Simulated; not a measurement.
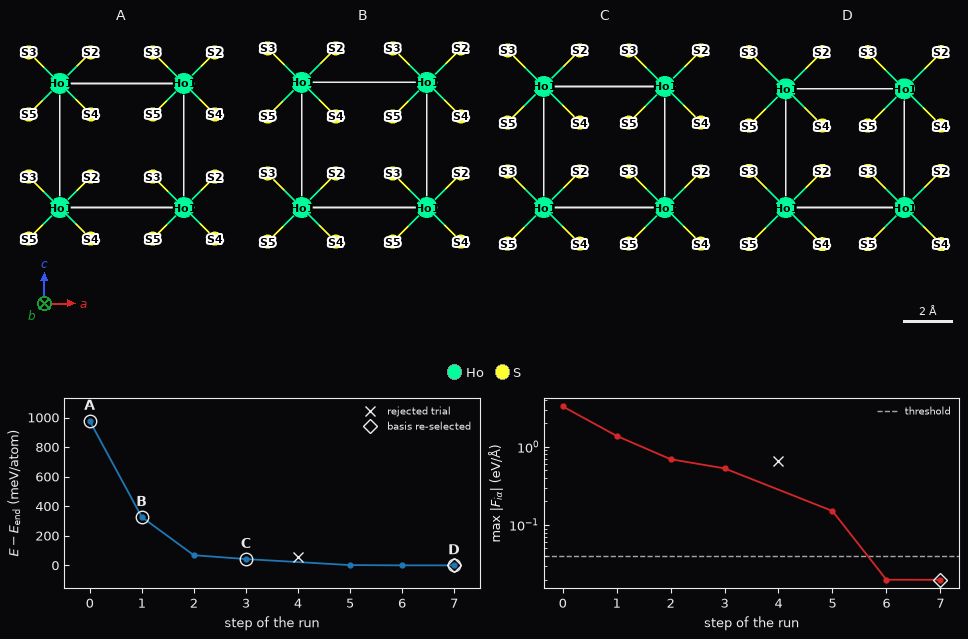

Frames of a relaxation of solid HoS4 (a generated structure, set up in P-43m) (coarse preliminary run), marked on the history of the run. Style: ball-and-stick. Shown: the cell of the calculation, along the b axis.

These are results of DFT PBE, scalar-relativistic, plane waves, PAW; 4f electrons in the core of a trivalent norm-conserving potential, not measurements. (plane-wave cutoff 690 eV; k-point mesh 4 × 4 × 4; occupations gaussian; smearing width 0.1 eV; no spin polarisation; cell and atoms relaxed; force threshold 0.04 eV/Å; at most 70 steps)

**What happens along the run?**

After 5 accepted moves (7 points after the start) the energy has fallen by 978 meV per atom. The largest force component goes from 3.3 to 0.02 eV/Å. Pressure: 16.41 GPa at the start and −0.17 GPa at the end. The line search rejected the trial step at point 4 of the run. The SCF was repeated once at an unchanged geometry on a basis and grid sized afresh for the cell, which shifted the energy by less than 0.05 meV per atom at most. The largest moves relative to the cell, 0.49 Å, are those of S2, S3, S4 and S5. S2 goes along [1 1 1]. Ho stays in place. The drawn cell changes as follows: a = b = c 5.067 → 4.846 Å (−4.4 %); the volume changes by −12.5 %. Among the contacts that change: S2–S3 3.583 → 2.619 Å, Ho1–S2 2.194 → 2.593 Å. The space group stays P-43m (No. 215). From step 0 to 1: S atoms move most (0.20 Å), volume +2.4 %, energy −651 meV per atom. From step 1 to 3: S atoms move most (0.22 Å), volume −9.4 %, energy −284 meV per atom. From step 3 to 7: S atoms move most (0.09 Å), volume −5.8 %, energy −42.6 meV per atom.

```json
{"step": "0", "E − E(0), meV/atom": "0.00", "largest force component, eV/Å": "3.3021", "pressure, GPa": "16.41", "volume, Å³/atom": "26.012", "note": ""}
{"step": "1", "E − E(0), meV/atom": "-650.75", "largest force component, eV/Å": "1.3848", "pressure, GPa": "3.76", "volume, Å³/atom": "26.649", "note": ""}
{"step": "2", "E − E(0), meV/atom": "-909.13", "largest force component, eV/Å": "0.6957", "pressure, GPa": "-0.29", "volume, Å³/atom": "24.335", "note": ""}
{"step": "3", "E − E(0), meV/atom": "-935.16", "largest force component, eV/Å": "0.5309", "pressure, GPa": "-0.91", "volume, Å³/atom": "24.156", "note": ""}
{"step": "4", "E − E(0), meV/atom": "-924.19", "largest force component, eV/Å": "0.6517", "pressure, GPa": "5.19", "volume, Å³/atom": "20.743", "note": "rejected"}
{"step": "5", "E − E(0), meV/atom": "-975.99", "largest force component, eV/Å": "0.1510", "pressure, GPa": "0.43", "volume, Å³/atom": "22.632", "note": ""}
{"step": "6", "E − E(0), meV/atom": "-977.76", "largest force component, eV/Å": "0.0199", "pressure, GPa": "-0.17", "volume, Å³/atom": "22.761", "note": ""}
{"step": "7", "E − E(0), meV/atom": "-977.74", "largest force component, eV/Å": "0.0198", "pressure, GPa": "-0.17", "volume, Å³/atom": "22.761", "note": "same geometry, new basis"}
```

Run time: the PBE cell relaxation behind this (5 atoms in its input) needed 97 s of wall time on one thread of Intel Xeon at 2.5 GHz (Skylake/Cascade Lake), with a peak memory of 0.4 GiB. Command: `dft run input.yaml --threads 1 --pin off --max-ram 2560MiB --backend cpu --events-out ev --progress --plain --runs-dir out`. The host was shared with other jobs. The program was a development build.
